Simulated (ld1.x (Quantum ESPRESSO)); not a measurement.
**Iron: generating and testing a TM potential**

Task: generate the file, and judge it by its errors in other configurations, its logarithmic derivatives, its ghosts and its cutoff.

Program: ld1.x (Quantum ESPRESSO) 7.5. Reference atom: PBEsol, scalar-relativistic, spherical and spin-unpolarised. All values are calculated.

## Step 1: The atom and the settings

Typed settings, in words:

```json
{
  "element": "iron (Fe, Z = 26)",
  "type": "norm-conserving Troullier–Martins (Kleinman–Bylander form)",
  "frozen core": "[Ar]",
  "valence charge": "8",
  "reference configuration": "3d6 4s2 4p0",
  "partial waves": "4p (bound, empty): rc 3.05 bohr; 3d (bound): rc 1.15 bohr; 4s (bound): rc 2.65 bohr",
  "local potential": "the s channel",
  "core correction": "not asked for"
}
```

## Step 2: Generating the potential

Fe.in

```
 &input
   title='Fe', zed=26., rel=1, dft='PBESOL', iswitch=3,
   config='[Ar] 3d6 4s2 4p0',
   nld=3, rlderiv=3.30, eminld=-3.0, emaxld=5.0, deld=0.02
 /
 &inputp
   pseudotype=2, tm=.true., lloc=0,
   nlcc=.false.,
   file_pseudopw='Fe.UPF', file_wfcaegen='ae.wfc', file_wfcncgen='nc.wfc', file_beta='beta', file_chi='chi'
 /
3
4P  2  1   0.00   0.00  3.05  3.05  0.0
3D  3  2   6.00   0.00  1.15  1.15  0.0
4S  1  0   2.00   0.00  2.65  2.65  0.0
 &test
   configts(1)='3d6 4s2 4p0'
 /
```

On the command line:

```
$ ld1.x < Fe.in > Fe.out
```

Output in Fe.out (without the banner and most projector matrices):

```text
     Program LD1 v.7.5
     --------------------------- All-electron run ----------------------------

     Fe
     scalar relativistic calculation

     atomic number is 26.00
     dft =PBESOL   lsd =0 sic =0 latt =0  beta=0.20 tr2=1.0E-14
     Exchange-correlation= PBESOL
                           (   1   4  10   8   0   0   0)
     mesh =1191 r(mesh) = 101.18024 a.u. xmin = -7.00 dx = 0.01250
     1 Ry =  13.60569312 eV, c = 137.03599908

     n l     nl                  e(Ry)          e(Ha)          e(eV)
     1 0     1S 1( 2.00)      -513.8799      -256.9400     -6991.6928
     2 0     2S 1( 2.00)       -60.1837       -30.0918      -818.8409
     2 1     2P 1( 6.00)       -51.3016       -25.6508      -697.9943
     3 0     3S 1( 2.00)        -6.8917        -3.4458       -93.7661
     3 1     3P 1( 6.00)        -4.4043        -2.2022       -59.9241
     3 2     3D 1( 6.00)        -0.5534        -0.2767        -7.5291
     4 0     4S 1( 2.00)        -0.3903        -0.1952        -5.3104
     4 1     4P 1( 0.00)        -0.0955        -0.0477        -1.2992

     final scf error:  3.1E-15 reached in  33 iterations

     Etot =   -2542.526533 Ry,   -1271.263267 Ha,  -34592.835771 eV

     Ekin =    2572.635545 Ry,    1286.317773 Ha,   35002.489744 eV
     Encl =   -6082.404145 Ry,   -3041.202072 Ha,  -82755.324243 eV
     Eh   =    1075.906622 Ry,     537.953311 Ha,   14638.455326 eV
     Exc  =    -108.664556 Ry,     -54.332278 Ha,   -1478.456598 eV

     normalization and overlap integrals

     s(1S/1S) =  1.000000  <r> =   0.0585  <r2> =    0.0046  r(max) =   0.0385
     s(2S/2S) =  1.000000  <r> =   0.2672  <r2> =    0.0843  r(max) =   0.2213
     s(2P/2P) =  1.000000  <r> =   0.2357  <r2> =    0.0683  r(max) =   0.1790
     s(3S/3S) =  1.000000  <r> =   0.8113  <r2> =    0.7603  r(max) =   0.6990
     s(3P/3P) =  1.000000  <r> =   0.8582  <r2> =    0.8698  r(max) =   0.7167
     s(3D/3D) =  1.000000  <r> =   1.1413  <r2> =    1.7660  r(max) =   0.7078
     s(4S/4S) =  1.000000  <r> =   2.9755  <r2> =   10.3099  r(max) =   2.4095
     s(4P/4P) =  1.000000  <r> =   4.4149  <r2> =   23.5862  r(max) =   3.2933

     ------------------------ End of All-electron run ------------------------

     --------------------- Generating NC pseudopotential ---------------------

      Generating local pot.: lloc=0, matching radius rcloc =   2.6500

      Wfc   4P  rcut= 3.055  Using Troullier-Martins method

      Wfc   3D  rcut= 1.152  Using Troullier-Martins method

     ------------------- End of pseudopotential generation -------------------

     [... the all-electron block is printed once more ...]


     Computing logarithmic derivative in   3.31406
     Message from routine run_pseudo:
     Warning: convergence not achieved
     Computing logarithmic derivative in   3.31406
     Computing the partial wave expansion
       no projector for channel:   0
     R is outside the sphere for l=    1 j= 0.00
     R is outside the sphere for l=    2 j= 0.00

     ---------------------- Testing the pseudopotential ----------------------

     Fe
     scalar relativistic calculation

     atomic number is 26.00   valence charge is  8.00
     dft =PBESOL   lsd =0 sic =0 latt =0  beta=0.20 tr2=1.0E-14
     mesh =1191 r(mesh) = 101.18024 xmin = -7.00 dx = 0.01250

     n l     nl             e AE (Ry)        e PS (Ry)    De AE-PS (Ry)
     3 2     3D   1( 6.00)       -0.55338       -0.55338        0.00000
     1 0     4S   1( 2.00)       -0.39031       -0.39031        0.00000
     2 1     4P   1( 0.00)       -0.09549       -0.09549        0.00000

     eps = 6.8E-12  iter =201

     Etot =   -2542.526533 Ry,   -1271.263267 Ha,  -34592.835771 eV
     Etotps =   -41.564275 Ry,     -20.782138 Ha,    -565.510772 eV

     Ekin =      75.185146 Ry,      37.592573 Ha,    1022.946031 eV
     Encl =     -66.917811 Ry,     -33.458906 Ha,    -910.463202 eV
     Ehrt =      39.874239 Ry,      19.937120 Ha,     542.516664 eV
     Ecxc =      -7.932959 Ry,      -3.966480 Ha,    -107.933412 eV
     Epseu=     -81.772890 Ry,     -40.886445 Ha,   -1112.576853 eV

     ---------------------- End of pseudopotential test ----------------------
```

Run time: 4.5 s. Hardware: 1 thread of Intel Xeon Platinum 8375C at 2.90GHz, shared host. This counts the later configuration tests of the new file too.

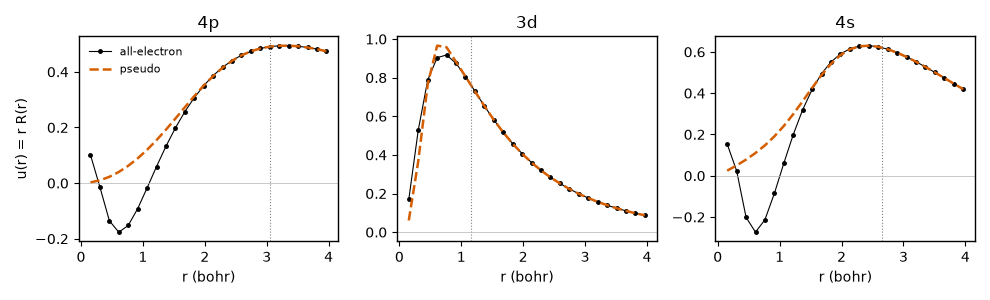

Bound waves of the atom and their pseudo partners (4p, 3d, 4s), with the matching radii dotted. The curves join 26 sampled radii, too few to resolve the innermost nodes.

## Step 3: Transferability test

Fe.test.in

```
 &input
   title='Fe', zed=26., rel=1, dft='PBESOL', iswitch=2,
   config='[Ar] 3d6 4s2 4p0'
 /
 &test
   file_pseudo='Fe.UPF', nconf=8,
   configts(1)='3d6 4s2 4p0',
   configts(2)='3d6 4s1 4p0',
   configts(3)='3d6 4s0 4p0',
   configts(4)='3d5 4s0 4p0',
   configts(5)='3d7 4s0 4p0',
   configts(6)='3d6 4s0 4p1',
   configts(7)='3d6 4s1 4p1',
   configts(8)='3d6 4s1.5 4p0'
 /
```

On the command line:

```
$ ld1.x < Fe.test.in > Fe.test.out
```

Fe.test.out, the pseudopotential blocks, each with the warnings that came before it:

```text
     Warning: convergence not achieved
     ---------------------- Testing the pseudopotential ----------------------

     Fe
     scalar relativistic calculation

     atomic number is 26.00   valence charge is  8.00
     dft =PBESOL   lsd =0 sic =0 latt =0  beta=0.20 tr2=1.0E-14
     mesh =1191 r(mesh) = 101.18024 xmin = -7.00 dx = 0.01250

     n l     nl             e AE (Ry)        e PS (Ry)    De AE-PS (Ry)
     3 2     3D   1( 6.00)       -0.55338       -0.55338        0.00000
     1 0     4S   1( 2.00)       -0.39031       -0.39031        0.00000
     2 1     4P   1( 0.00)       -0.09549       -0.09549        0.00000

     eps = 2.0E-11  iter =201

     Etot =   -2542.526533 Ry,   -1271.263267 Ha,  -34592.835770 eV
     Etotps =   -41.564275 Ry,     -20.782138 Ha,    -565.510772 eV

     Ekin =      75.185146 Ry,      37.592573 Ha,    1022.946031 eV
     Encl =     -66.917811 Ry,     -33.458906 Ha,    -910.463202 eV
     Ehrt =      39.874239 Ry,      19.937120 Ha,     542.516664 eV
     Ecxc =      -7.932959 Ry,      -3.966480 Ha,    -107.933412 eV
     Epseu=     -81.772890 Ry,     -40.886445 Ha,   -1112.576853 eV

     ---------------------- End of pseudopotential test ----------------------

     Warning: convergence not achieved
     ---------------------- Testing the pseudopotential ----------------------

     Fe
     [...]
     n l     nl             e AE (Ry)        e PS (Ry)    De AE-PS (Ry)
     3 2     3D   1( 6.00)       -1.17477       -1.17030       -0.00447
     1 0     4S   1( 1.00)       -0.90596       -0.90644        0.00048
     2 1     4P   1( 0.00)       -0.53612       -0.53666        0.00054

     eps = 7.0E-12  iter =201

     Etot =   -2541.883795 Ry,   -1270.941898 Ha,  -34584.090871 eV
     Etotps =   -40.921215 Ry,     -20.460608 Ha,    -556.761494 eV
     dEtot_ae =       0.642738 Ry
     dEtot_ps =       0.643060 Ry,   Delta E=      -0.000322 Ry

     [...]
     ---------------------- End of pseudopotential test ----------------------

     ---------------------- Testing the pseudopotential ----------------------

     Fe
     [...]
     n l     nl             e AE (Ry)        e PS (Ry)    De AE-PS (Ry)
     3 2     3D   1( 6.00)       -1.88776       -1.87771       -0.01005  !
     1 0     4S   1( 0.00)       -1.46946       -1.46575       -0.00371
     2 1     4P   1( 0.00)       -1.03466       -1.03157       -0.00309

     eps = 4.5E-15  iter = 10

     Etot =   -2540.699320 Ry,   -1270.349660 Ha,  -34567.975261 eV
     Etotps =   -39.737319 Ry,     -19.868660 Ha,    -540.653770 eV
     dEtot_ae =       1.827214 Ry
     dEtot_ps =       1.826956 Ry,   Delta E=       0.000258 Ry

     [...]
     ---------------------- End of pseudopotential test ----------------------

     Warning: n=3, l=2 expected 0 nodes, found 1
     ---------------------- Testing the pseudopotential ----------------------

     Fe
     [...]
     n l     nl             e AE (Ry)        e PS (Ry)    De AE-PS (Ry)
     3 2     3D   1( 5.00)       -3.17346       -3.23716        0.06371  !
     1 0     4S   1( 0.00)       -2.27969       -2.28024        0.00055
     2 1     4P   1( 0.00)       -1.75335       -1.73755       -0.01580  !

     eps = 7.5E-15  iter =  7

     Etot =   -2538.186606 Ry,   -1269.093303 Ha,  -34533.788044 eV
     Etotps =   -37.200679 Ry,     -18.600340 Ha,    -506.141025 eV
     dEtot_ae =       4.339928 Ry
     dEtot_ps =       4.363596 Ry,   Delta E=      -0.023668 Ry

     [...]
     ---------------------- End of pseudopotential test ----------------------

     ---------------------- Testing the pseudopotential ----------------------

     Fe
     [...]
     n l     nl             e AE (Ry)        e PS (Ry)    De AE-PS (Ry)
     3 2     3D   1( 7.00)       -0.84291       -0.81117       -0.03174  !
     1 0     4S   1( 0.00)       -0.78389       -0.79327        0.00938  !
     2 1     4P   1( 0.00)       -0.44991       -0.45916        0.00925  !

     eps = 5.5E-15  iter =  9

     Etot =   -2542.041982 Ry,   -1271.020991 Ha,  -34586.243109 eV
     Etotps =   -41.053921 Ry,     -20.526960 Ha,    -558.567045 eV
     dEtot_ae =       0.484552 Ry
     dEtot_ps =       0.510355 Ry,   Delta E=      -0.025803 Ry

     [...]
     ---------------------- End of pseudopotential test ----------------------

     ---------------------- Testing the pseudopotential ----------------------

     Fe
     [...]
     n l     nl             e AE (Ry)        e PS (Ry)    De AE-PS (Ry)
     3 2     3D   1( 6.00)       -1.27821       -1.27615       -0.00206
     1 0     4S   1( 0.00)       -0.96948       -0.96964        0.00016
     2 1     4P   1( 1.00)       -0.59325       -0.59354        0.00030

     eps = 7.3E-15  iter =  9

     Etot =   -2541.510683 Ry,   -1270.755342 Ha,  -34579.014423 eV
     Etotps =   -40.548170 Ry,     -20.274085 Ha,    -551.685957 eV
     dEtot_ae =       1.015850 Ry
     dEtot_ps =       1.016105 Ry,   Delta E=      -0.000255 Ry

     [...]
     ---------------------- End of pseudopotential test ----------------------

     Warning: convergence not achieved
     ---------------------- Testing the pseudopotential ----------------------

     Fe
     [...]
     n l     nl             e AE (Ry)        e PS (Ry)    De AE-PS (Ry)
     3 2     3D   1( 6.00)       -0.67642       -0.67628       -0.00014
     1 0     4S   1( 1.00)       -0.46829       -0.46833        0.00004
     2 1     4P   1( 1.00)       -0.15574       -0.15575        0.00001

     eps = 6.2E-11  iter =201

     Etot =   -2542.222653 Ry,   -1271.111327 Ha,  -34588.701273 eV
     Etotps =   -41.260345 Ry,     -20.630173 Ha,    -561.375595 eV
     dEtot_ae =       0.303880 Ry
     dEtot_ps =       0.303930 Ry,   Delta E=      -0.000050 Ry

     [...]
     ---------------------- End of pseudopotential test ----------------------

     Warning: convergence not achieved
     ---------------------- Testing the pseudopotential ----------------------

     Fe
     [...]
     n l     nl             e AE (Ry)        e PS (Ry)    De AE-PS (Ry)
     3 2     3D   1( 6.00)       -0.85084       -0.84869       -0.00215
     1 0     4S   1( 1.50)       -0.64014       -0.64040        0.00026
     2 1     4P   1( 0.00)       -0.30531       -0.30556        0.00025

     eps = 9.8E-12  iter =201

     Etot =   -2542.269730 Ry,   -1271.134865 Ha,  -34589.341787 eV
     Etotps =   -41.307385 Ry,     -20.653692 Ha,    -562.015598 eV
     dEtot_ae =       0.256803 Ry
     dEtot_ps =       0.256891 Ry,   Delta E=      -0.000088 Ry

     [...]
     ---------------------- End of pseudopotential test ----------------------
```

Excitation and ionisation energies from 3d6 4s2 4p0, with the error of the potential. A star marks tests that logged a warning.

| valence configuration | charge | ΔE all-electron (eV) | error AE − PS (meV) |
| --- | --- | --- | --- |
| 3d6 4s1 4p0 * | +1 | 8.745 | -4.4 |
| 3d6 4s0 4p0 | +2 | 24.861 | +3.5 |
| 3d5 4s0 4p0 * | +3 | 59.048 | -322 |
| 3d7 4s0 4p0 | +1 | 6.593 | -351 |
| 3d6 4s0 4p1 | +1 | 13.821 | -3.5 |
| 3d6 4s1 4p1 * | 0 | 4.134 | -0.7 |
| 3d6 4s1.5 4p0 * | +0.5 | 3.494 | -1.2 |

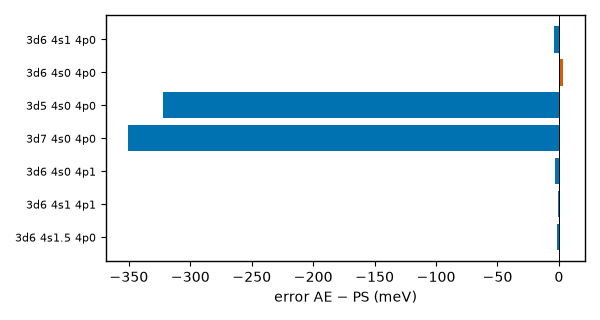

Error of the potential in each test configuration.

## Step 4: Does it scatter like the atom?

Taken from the files of the generation run. The phase is arctan(r·u′/u) with u = r·R, unwrapped, with energies in Ry. A pole is an energy at which the radial function vanishes at the test radius. The pseudo phase is shifted by a multiple of π to meet the all-electron one at the reference energy. Levels narrower than the energy grid can be missing from the poles. The last column is the largest difference on the grid between −1 and +1 Ry.

```tsv
channel	radius (bohr)	reference (Ry)	poles AE	poles PS	window around the reference with phases within 0.05 rad (Ry)	largest difference near zero (rad)
s	3.31	-0.39	0.30, 4.88	0.29, 3.82	below 1.3	0.013
p	3.31	-0.10	1.02	1.01	below 2.8	0.002
d	3.31	-0.55	-0.52, 2.34	-0.52, 2.79	below 0.4	0.298
```

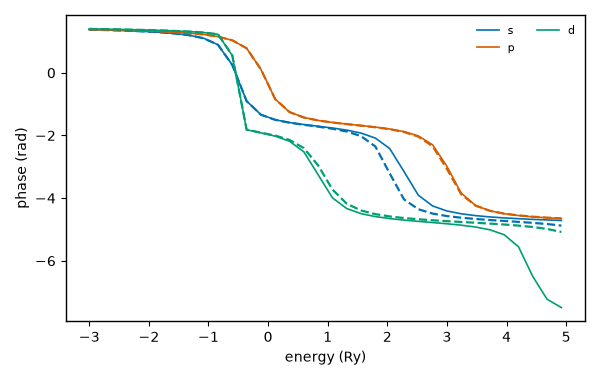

Phases by channel: all-electron solid, pseudo dashed.

## Step 5: Cutoff and ghost test in a Bessel basis

A separate test, outside the generator: the pseudo-atom's Hamiltonian at the reference potential is diagonalised in spherical Bessel functions j_l(qr) that vanish at 20 bohr, with q² up to the cutoff.

All-electron valence levels (Ry): 4p -0.0955, 3d -0.5534, 4s -0.3903. The lowest levels of each channel (Ry) by cutoff; the last column sums, over occupied levels, occupation times the distance from the level at 400 Ry. A positive value at high cutoff is not a bound level.

```
cutoff (Ry)     p #1     d #1     s #1    f #1  Σ f·Δε (mRy)
          8  -0.0953   0.0601  -0.3882  0.1117        3684.9
         21  -0.0955   0.0600  -0.3902  0.1117        3680.5
         45  -0.0955   0.0593  -0.3903  0.1117        3676.0
         90  -0.0955  -0.3599  -0.3903  0.1117        1160.6
        160  -0.0955  -0.5527  -0.3903  0.1117           3.9
        230  -0.0955  -0.5532  -0.3903  0.1117           0.9
        300  -0.0955  -0.5533  -0.3903  0.1117           0.2
        400  -0.0955  -0.5534  -0.3903  0.1117           0.0
```

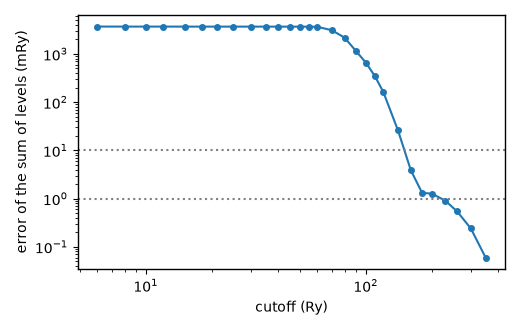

Occupation-weighted error of the valence levels against the cutoff; the dotted lines mark 10 and 1 mRy.

The sum stays within 10 mRy from 160 Ry and within 1 mRy from 230 Ry. The sum leaves out empty levels, which can need more. Ghost test: no level below the all-electron spectrum of its channel (p, d, s, f tested).

## Step 6: Results

```
                                                quantity                      value
               cutoffs for 10 and 1 mRy, occupied levels          160 Ry and 230 Ry
                                            bound ghosts                 none found
                            largest test error (AE − PS)  -351 meV, for 3d7 4s0 4p0
largest phase difference near zero energy, channels read                  0.298 rad
```

The worst unpolarised test, 3d7 4s0 4p0, is off by 351 meV on 6.6 eV; by total energies transferability rates as poor. By its cutoff, 160 Ry for the looser tolerance, it is very hard. The slowest occupied level is 3d: taken alone it needs 160 Ry to come within 1 mRy, against 18 Ry for 4s. It is free of bound ghosts as far as tested. Near zero energy the largest phase difference among the channels read is 0.30 rad, in the d channel.
